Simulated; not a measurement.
Molecular dynamics, with input and output: SiH3Cl (part 1 of 3)

The run: molecular dynamics of SiH3Cl. Method and program: RKS PBE/def2-SVP.

It belongs to a series of runs on one base structure; here: dynamics from the start. Figures and captions count atoms from 1; the log counts them from 0 in places.

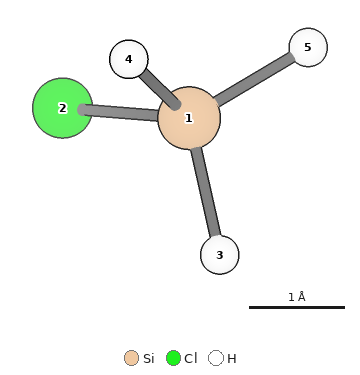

Figure 1. The structure as given in the input (ball-and-stick view, seen at a tilt; atoms are numbered from 1 in the order of the input). Bond lengths as drawn: Cl–Si 2.08 Å and H–Si 1.50 Å.

Input
```yaml
crystal:
  periodic: [false, false, false]
  atoms:
    - { symbol: Si, position_ang: [0.000294, 0.0, 0.012165] }
    - { symbol: Cl, position_ang: [7.9e-05, 0.0, 2.093181] }
    - { symbol: H, position_ang: [1.418548, 0.0, -0.477835] }
    - { symbol: H, position_ang: [-0.70876, 1.228196, -0.478056] }
    - { symbol: H, position_ang: [-0.70876, -1.228196, -0.478056] }
basis:
  gaussian: { orbitals: def2-SVP }
hamiltonian:
  xc: pbe
md:
  timestep: 0.25
  n_steps: 250
  ensemble: nvt_langevin
  temperature: 300.0
  initial_velocities: maxwell_boltzmann
  seed: 410028
  friction: 0.02
```

Launch command:
```bash
dft run input.yaml --threads 1 --pin off --max-ram 2048MiB --backend cpu --events-out ev --progress --plain --runs-dir out
```

Log
```
Engine: dft, aarch64-unknown-linux-gnu
Functional definition: PBE
  parameter kappa = 0.804
  parameter beta = 0.06672455060314922
  exchange = pbe_x(kappa = kappa, mu = beta*pi^2/3)
  correlation = pbe_c(beta = beta)
565 factors; their error is unknown
mean field evaluation 1: about -20433.6563 eV, gradient 1.2e1 eV
mean field evaluation 2: about -20434.0783 eV, gradient 5.4e0 eV
mean field evaluation 4: about -20434.1713 eV, gradient 2.0e-1 eV
mean field evaluation 8: about -20434.1277 eV, gradient 1.5e-2 eV
mean field -20434.12768489 eV, -750.9403416705 hartree, gradient 7.7e-6 eV, S^2 0.000000; 0 other end points of the search recorded, 0 dependent functions left out
the calculation of the forces begins
reference -20434.12771086 eV, -750.9403426249 hartree; 17, 17 occupied and 34, 34 virtual orbitals, 565 factors
md step     0: t =     0.00 fs  T =   240.0 K  F+E_penalty+E_count = -20434.12768489 eV  E_kin = 0.155112 eV  (23 SCF iters)
these checks for a lower state are left out or cut short: starts, cluster_reference, orbital_swaps, neighbouring_geometries, increment
565 factors; their error is unknown
mean field evaluation 16: about -20434.1712 eV, gradient 1.7e-1 eV
mean field -20434.12746170 eV, -750.9403334686 hartree, gradient 2.6e-5 eV, S^2 0.000000; 0 other end points of the search recorded, 0 dependent functions left out
the calculation of the forces begins
reference -20434.12748768 eV, -750.9403344233 hartree; 17, 17 occupied and 34, 34 virtual orbitals, 565 factors
md step     1: t =     0.25 fs  T =   234.3 K  F+E_penalty+E_count = -20434.12746170 eV  E_kin = 0.151403 eV  (19 SCF iters)
[... from here on the SCF iterations and repeated set-up lines of each step are left out, up to the last step ...]
md step     2: t =     0.50 fs  T =   221.3 K  F+E_penalty+E_count = -20434.12678232 eV  E_kin = 0.143031 eV  (19 SCF iters)
md step     3: t =     0.75 fs  T =   229.0 K  F+E_penalty+E_count = -20434.12571292 eV  E_kin = 0.148030 eV  (19 SCF iters)
md step     4: t =     1.00 fs  T =   244.2 K  F+E_penalty+E_count = -20434.12438083 eV  E_kin = 0.157856 eV  (19 SCF iters)
md step     5: t =     1.25 fs  T =   236.4 K  F+E_penalty+E_count = -20434.12282313 eV  E_kin = 0.152800 eV  (19 SCF iters)
md step     6: t =     1.50 fs  T =   245.5 K  F+E_penalty+E_count = -20434.12114325 eV  E_kin = 0.158647 eV  (19 SCF iters)
md step     7: t =     1.75 fs  T =   278.3 K  F+E_penalty+E_count = -20434.11936498 eV  E_kin = 0.179851 eV  (17 SCF iters)
md step     8: t =     2.00 fs  T =   295.5 K  F+E_penalty+E_count = -20434.11741830 eV  E_kin = 0.191004 eV  (17 SCF iters)
md step     9: t =     2.25 fs  T =   267.9 K  F+E_penalty+E_count = -20434.11545059 eV  E_kin = 0.173139 eV  (17 SCF iters)
md step    10: t =     2.50 fs  T =   266.5 K  F+E_penalty+E_count = -20434.11349317 eV  E_kin = 0.172212 eV  (17 SCF iters)
md step    11: t =     2.75 fs  T =   255.3 K  F+E_penalty+E_count = -20434.11162983 eV  E_kin = 0.164975 eV  (17 SCF iters)
md step    12: t =     3.00 fs  T =   262.0 K  F+E_penalty+E_count = -20434.11007485 eV  E_kin = 0.169333 eV  (17 SCF iters)
md step    13: t =     3.25 fs  T =   288.5 K  F+E_penalty+E_count = -20434.10881706 eV  E_kin = 0.186470 eV  (17 SCF iters)
md step    14: t =     3.50 fs  T =   279.7 K  F+E_penalty+E_count = -20434.10770969 eV  E_kin = 0.180738 eV  (17 SCF iters)
md step    15: t =     3.75 fs  T =   276.5 K  F+E_penalty+E_count = -20434.10661282 eV  E_kin = 0.178680 eV  (16 SCF iters)
md step    16: t =     4.00 fs  T =   291.9 K  F+E_penalty+E_count = -20434.10540778 eV  E_kin = 0.188655 eV  (16 SCF iters)
md step    17: t =     4.25 fs  T =   284.0 K  F+E_penalty+E_count = -20434.10424722 eV  E_kin = 0.183551 eV  (16 SCF iters)
md step    18: t =     4.50 fs  T =   292.2 K  F+E_penalty+E_count = -20434.10338096 eV  E_kin = 0.188877 eV  (17 SCF iters)
md step    19: t =     4.75 fs  T =   297.8 K  F+E_penalty+E_count = -20434.10274251 eV  E_kin = 0.192453 eV  (19 SCF iters)
md step    20: t =     5.00 fs  T =   297.7 K  F+E_penalty+E_count = -20434.10211149 eV  E_kin = 0.192377 eV  (19 SCF iters)
md step    21: t =     5.25 fs  T =   292.9 K  F+E_penalty+E_count = -20434.10148543 eV  E_kin = 0.189298 eV  (19 SCF iters)
md step    22: t =     5.50 fs  T =   305.8 K  F+E_penalty+E_count = -20434.10077912 eV  E_kin = 0.197668 eV  (19 SCF iters)
md step    23: t =     5.75 fs  T =   352.3 K  F+E_penalty+E_count = -20434.09973651 eV  E_kin = 0.227723 eV  (20 SCF iters)
md step    24: t =     6.00 fs  T =   349.1 K  F+E_penalty+E_count = -20434.09834126 eV  E_kin = 0.225620 eV  (20 SCF iters)
md step    25: t =     6.25 fs  T =   344.4 K  F+E_penalty+E_count = -20434.09669607 eV  E_kin = 0.222592 eV  (22 SCF iters)
md step    26: t =     6.50 fs  T =   313.0 K  F+E_penalty+E_count = -20434.09504708 eV  E_kin = 0.202319 eV  (19 SCF iters)
md step    27: t =     6.75 fs  T =   297.5 K  F+E_penalty+E_count = -20434.09357123 eV  E_kin = 0.192292 eV  (19 SCF iters)
md step    28: t =     7.00 fs  T =   295.0 K  F+E_penalty+E_count = -20434.09210823 eV  E_kin = 0.190649 eV  (19 SCF iters)
md step    29: t =     7.25 fs  T =   286.4 K  F+E_penalty+E_count = -20434.09052021 eV  E_kin = 0.185131 eV  (19 SCF iters)
md step    30: t =     7.50 fs  T =   290.9 K  F+E_penalty+E_count = -20434.08872707 eV  E_kin = 0.188034 eV  (19 SCF iters)
md step    31: t =     7.75 fs  T =   293.5 K  F+E_penalty+E_count = -20434.08679527 eV  E_kin = 0.189704 eV  (19 SCF iters)
md step    32: t =     8.00 fs  T =   297.2 K  F+E_penalty+E_count = -20434.08471489 eV  E_kin = 0.192085 eV  (19 SCF iters)
md step    33: t =     8.25 fs  T =   320.9 K  F+E_penalty+E_count = -20434.08210866 eV  E_kin = 0.207407 eV  (19 SCF iters)
md step    34: t =     8.50 fs  T =   298.1 K  F+E_penalty+E_count = -20434.07888476 eV  E_kin = 0.192693 eV  (20 SCF iters)
md step    35: t =     8.75 fs  T =   305.2 K  F+E_penalty+E_count = -20434.07542732 eV  E_kin = 0.197223 eV  (20 SCF iters)
md step    36: t =     9.00 fs  T =   294.0 K  F+E_penalty+E_count = -20434.07200233 eV  E_kin = 0.190028 eV  (19 SCF iters)
md step    37: t =     9.25 fs  T =   292.7 K  F+E_penalty+E_count = -20434.06845657 eV  E_kin = 0.189149 eV  (19 SCF iters)
md step    38: t =     9.50 fs  T =   295.0 K  F+E_penalty+E_count = -20434.06487798 eV  E_kin = 0.190674 eV  (19 SCF iters)
md step    39: t =     9.75 fs  T =   279.2 K  F+E_penalty+E_count = -20434.06139010 eV  E_kin = 0.180464 eV  (19 SCF iters)
md step    40: t =    10.00 fs  T =   280.1 K  F+E_penalty+E_count = -20434.05786616 eV  E_kin = 0.181009 eV  (19 SCF iters)
md step    41: t =    10.25 fs  T =   290.1 K  F+E_penalty+E_count = -20434.05427290 eV  E_kin = 0.187501 eV  (17 SCF iters)
md step    42: t =    10.50 fs  T =   295.6 K  F+E_penalty+E_count = -20434.05106816 eV  E_kin = 0.191048 eV  (17 SCF iters)
md step    43: t =    10.75 fs  T =   289.1 K  F+E_penalty+E_count = -20434.04845908 eV  E_kin = 0.186815 eV  (16 SCF iters)
md step    44: t =    11.00 fs  T =   280.5 K  F+E_penalty+E_count = -20434.04630631 eV  E_kin = 0.181272 eV  (16 SCF iters)
md step    45: t =    11.25 fs  T =   281.7 K  F+E_penalty+E_count = -20434.04487597 eV  E_kin = 0.182045 eV  (16 SCF iters)
md step    46: t =    11.50 fs  T =   276.0 K  F+E_penalty+E_count = -20434.04423125 eV  E_kin = 0.178368 eV  (15 SCF iters)
md step    47: t =    11.75 fs  T =   268.0 K  F+E_penalty+E_count = -20434.04407980 eV  E_kin = 0.173189 eV  (17 SCF iters)
md step    48: t =    12.00 fs  T =   260.2 K  F+E_penalty+E_count = -20434.04434932 eV  E_kin = 0.168172 eV  (17 SCF iters)
md step    49: t =    12.25 fs  T =   250.1 K  F+E_penalty+E_count = -20434.04507624 eV  E_kin = 0.161616 eV  (19 SCF iters)
md step    50: t =    12.50 fs  T =   244.6 K  F+E_penalty+E_count = -20434.04633595 eV  E_kin = 0.158070 eV  (22 SCF iters)
md step    51: t =    12.75 fs  T =   243.6 K  F+E_penalty+E_count = -20434.04806527 eV  E_kin = 0.157419 eV  (19 SCF iters)
md step    52: t =    13.00 fs  T =   239.0 K  F+E_penalty+E_count = -20434.04971567 eV  E_kin = 0.154491 eV  (19 SCF iters)
md step    53: t =    13.25 fs  T =   231.1 K  F+E_penalty+E_count = -20434.05094063 eV  E_kin = 0.149365 eV  (19 SCF iters)
md step    54: t =    13.50 fs  T =   245.1 K  F+E_penalty+E_count = -20434.05186122 eV  E_kin = 0.158408 eV  (20 SCF iters)
md step    55: t =    13.75 fs  T =   228.3 K  F+E_penalty+E_count = -20434.05232937 eV  E_kin = 0.147540 eV  (20 SCF iters)
md step    56: t =    14.00 fs  T =   213.9 K  F+E_penalty+E_count = -20434.05236423 eV  E_kin = 0.138263 eV  (20 SCF iters)
md step    57: t =    14.25 fs  T =   200.5 K  F+E_penalty+E_count = -20434.05205435 eV  E_kin = 0.129566 eV  (20 SCF iters)
md step    58: t =    14.50 fs  T =   202.1 K  F+E_penalty+E_count = -20434.05141307 eV  E_kin = 0.130602 eV  (20 SCF iters)
md step    59: t =    14.75 fs  T =   189.3 K  F+E_penalty+E_count = -20434.05056322 eV  E_kin = 0.122320 eV  (20 SCF iters)
md step    60: t =    15.00 fs  T =   203.3 K  F+E_penalty+E_count = -20434.04952582 eV  E_kin = 0.131363 eV  (20 SCF iters)
md step    61: t =    15.25 fs  T =   223.0 K  F+E_penalty+E_count = -20434.04817084 eV  E_kin = 0.144152 eV  (20 SCF iters)
md step    62: t =    15.50 fs  T =   224.6 K  F+E_penalty+E_count = -20434.04646013 eV  E_kin = 0.145138 eV  (20 SCF iters)
md step    63: t =    15.75 fs  T =   231.8 K  F+E_penalty+E_count = -20434.04442407 eV  E_kin = 0.149784 eV  (19 SCF iters)
md step    64: t =    16.00 fs  T =   233.8 K  F+E_penalty+E_count = -20434.04235096 eV  E_kin = 0.151087 eV  (18 SCF iters)
md step    65: t =    16.25 fs  T =   244.9 K  F+E_penalty+E_count = -20434.04041098 eV  E_kin = 0.158284 eV  (18 SCF iters)
md step    66: t =    16.50 fs  T =   242.1 K  F+E_penalty+E_count = -20434.03828197 eV  E_kin = 0.156477 eV  (18 SCF iters)
md step    67: t =    16.75 fs  T =   240.6 K  F+E_penalty+E_count = -20434.03574537 eV  E_kin = 0.155495 eV  (18 SCF iters)
md step    68: t =    17.00 fs  T =   229.5 K  F+E_penalty+E_count = -20434.03282498 eV  E_kin = 0.148353 eV  (18 SCF iters)
md step    69: t =    17.25 fs  T =   221.5 K  F+E_penalty+E_count = -20434.03014546 eV  E_kin = 0.143181 eV  (18 SCF iters)
md step    70: t =    17.50 fs  T =   249.2 K  F+E_penalty+E_count = -20434.02781711 eV  E_kin = 0.161078 eV  (18 SCF iters)
md step    71: t =    17.75 fs  T =   267.3 K  F+E_penalty+E_count = -20434.02566498 eV  E_kin = 0.172783 eV  (18 SCF iters)
md step    72: t =    18.00 fs  T =   247.1 K  F+E_penalty+E_count = -20434.02400426 eV  E_kin = 0.159732 eV  (18 SCF iters)
md step    73: t =    18.25 fs  T =   251.0 K  F+E_penalty+E_count = -20434.02309398 eV  E_kin = 0.162230 eV  (18 SCF iters)
md step    74: t =    18.50 fs  T =   249.0 K  F+E_penalty+E_count = -20434.02300040 eV  E_kin = 0.160922 eV  (22 SCF iters)
md step    75: t =    18.75 fs  T =   267.3 K  F+E_penalty+E_count = -20434.02323455 eV  E_kin = 0.172749 eV  (16 SCF iters)
md step    76: t =    19.00 fs  T =   241.8 K  F+E_penalty+E_count = -20434.02373104 eV  E_kin = 0.156300 eV  (16 SCF iters)
md step    77: t =    19.25 fs  T =   235.8 K  F+E_penalty+E_count = -20434.02484913 eV  E_kin = 0.152372 eV  (16 SCF iters)
md step    78: t =    19.50 fs  T =   251.0 K  F+E_penalty+E_count = -20434.02707213 eV  E_kin = 0.162231 eV  (16 SCF iters)
md step    79: t =    19.75 fs  T =   276.5 K  F+E_penalty+E_count = -20434.03036713 eV  E_kin = 0.178711 eV  (18 SCF iters)
md step    80: t =    20.00 fs  T =   275.0 K  F+E_penalty+E_count = -20434.03406847 eV  E_kin = 0.177738 eV  (18 SCF iters)
md step    81: t =    20.25 fs  T =   289.4 K  F+E_penalty+E_count = -20434.03806852 eV  E_kin = 0.187026 eV  (19 SCF iters)
md step    82: t =    20.50 fs  T =   304.0 K  F+E_penalty+E_count = -20434.04218889 eV  E_kin = 0.196487 eV  (19 SCF iters)
md step    83: t =    20.75 fs  T =   287.3 K  F+E_penalty+E_count = -20434.04616839 eV  E_kin = 0.185687 eV  (19 SCF iters)
md step    84: t =    21.00 fs  T =   287.3 K  F+E_penalty+E_count = -20434.05012816 eV  E_kin = 0.185711 eV  (19 SCF iters)
md step    85: t =    21.25 fs  T =   328.5 K  F+E_penalty+E_count = -20434.05423098 eV  E_kin = 0.212317 eV  (20 SCF iters)
md step    86: t =    21.50 fs  T =   354.7 K  F+E_penalty+E_count = -20434.05825865 eV  E_kin = 0.229252 eV  (20 SCF iters)
md step    87: t =    21.75 fs  T =   371.7 K  F+E_penalty+E_count = -20434.06200016 eV  E_kin = 0.240254 eV  (20 SCF iters)
md step    88: t =    22.00 fs  T =   399.2 K  F+E_penalty+E_count = -20434.06546632 eV  E_kin = 0.257977 eV  (20 SCF iters)
md step    89: t =    22.25 fs  T =   380.8 K  F+E_penalty+E_count = -20434.06827029 eV  E_kin = 0.246117 eV  (20 SCF iters)
md step    90: t =    22.50 fs  T =   413.0 K  F+E_penalty+E_count = -20434.07052012 eV  E_kin = 0.266922 eV  (20 SCF iters)
md step    91: t =    22.75 fs  T =   417.7 K  F+E_penalty+E_count = -20434.07236879 eV  E_kin = 0.269974 eV  (19 SCF iters)
md step    92: t =    23.00 fs  T =   396.1 K  F+E_penalty+E_count = -20434.07364178 eV  E_kin = 0.255978 eV  (19 SCF iters)
md step    93: t =    23.25 fs  T =   408.0 K  F+E_penalty+E_count = -20434.07424916 eV  E_kin = 0.263702 eV  (19 SCF iters)
md step    94: t =    23.50 fs  T =   417.8 K  F+E_penalty+E_count = -20434.07405990 eV  E_kin = 0.269994 eV  (19 SCF iters)
md step    95: t =    23.75 fs  T =   413.9 K  F+E_penalty+E_count = -20434.07319535 eV  E_kin = 0.267513 eV  (19 SCF iters)
md step    96: t =    24.00 fs  T =   419.3 K  F+E_penalty+E_count = -20434.07178703 eV  E_kin = 0.270978 eV  (19 SCF iters)
md step    97: t =    24.25 fs  T =   427.6 K  F+E_penalty+E_count = -20434.06976206 eV  E_kin = 0.276355 eV  (20 SCF iters)
md step    98: t =    24.50 fs  T =   414.2 K  F+E_penalty+E_count = -20434.06716838 eV  E_kin = 0.267694 eV  (22 SCF iters)
md step    99: t =    24.75 fs  T =   394.5 K  F+E_penalty+E_count = -20434.06434080 eV  E_kin = 0.254962 eV  (20 SCF iters)
md step   100: t =    25.00 fs  T =   364.8 K  F+E_penalty+E_count = -20434.06165276 eV  E_kin = 0.235742 eV  (19 SCF iters)
md step   101: t =    25.25 fs  T =   334.0 K  F+E_penalty+E_count = -20434.05925993 eV  E_kin = 0.215875 eV  (19 SCF iters)
md step   102: t =    25.50 fs  T =   338.7 K  F+E_penalty+E_count = -20434.05705139 eV  E_kin = 0.218921 eV  (19 SCF iters)
md step   103: t =    25.75 fs  T =   352.1 K  F+E_penalty+E_count = -20434.05497695 eV  E_kin = 0.227546 eV  (19 SCF iters)
md step   104: t =    26.00 fs  T =   362.1 K  F+E_penalty+E_count = -20434.05341597 eV  E_kin = 0.234026 eV  (16 SCF iters)
md step   105: t =    26.25 fs  T =   350.9 K  F+E_penalty+E_count = -20434.05217552 eV  E_kin = 0.226755 eV  (16 SCF iters)
md step   106: t =    26.50 fs  T =   357.1 K  F+E_penalty+E_count = -20434.05117558 eV  E_kin = 0.230763 eV  (16 SCF iters)
md step   107: t =    26.75 fs  T =   355.4 K  F+E_penalty+E_count = -20434.05093899 eV  E_kin = 0.229677 eV  (16 SCF iters)
md step   108: t =    27.00 fs  T =   329.9 K  F+E_penalty+E_count = -20434.05174529 eV  E_kin = 0.213192 eV  (16 SCF iters)
md step   109: t =    27.25 fs  T =   353.4 K  F+E_penalty+E_count = -20434.05319323 eV  E_kin = 0.228394 eV  (18 SCF iters)
md step   110: t =    27.50 fs  T =   341.4 K  F+E_penalty+E_count = -20434.05464920 eV  E_kin = 0.220657 eV  (18 SCF iters)
md step   111: t =    27.75 fs  T =   318.4 K  F+E_penalty+E_count = -20434.05612088 eV  E_kin = 0.205776 eV  (18 SCF iters)
md step   112: t =    28.00 fs  T =   317.0 K  F+E_penalty+E_count = -20434.05771743 eV  E_kin = 0.204874 eV  (18 SCF iters)
```

The PBE/def2-SVP dynamics run behind this (5 atoms in its input) took 3 min of wall time on one thread of Arm Neoverse V2, with a peak memory of 0.092 GiB. The host was shared, so the time is rough. The program was a development build.
